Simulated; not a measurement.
# Band gap in an electric field: 1T-CaBr₂ four layers, AA

Runs of 1T-CaBr₂ four layers, AA, by PBE; each point is a run of its own.

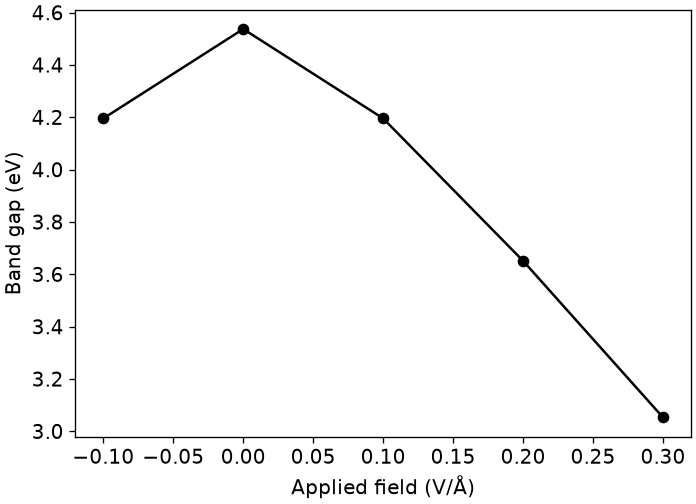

Without a field the gap is 4.54 eV; at 0.3 V/Å it is 3.05 eV.

Unless a measurement is named, the values are calculated.

Wall times in the study that this comes from, which may hold more runs than are used here (PBE-D3(BJ), CaBr2, 12 atoms, k-mesh 12×12×1, cutoff 420 eV), all on 4 threads of Intel Xeon Platinum 8488C (Sapphire Rapids), shared host:

| run | runs | wall time |
| --- | --- | --- |
| SCF, bands and DOS | 1 | 35 s |
| SCF and bands | 4 | 34 to 37 s each |
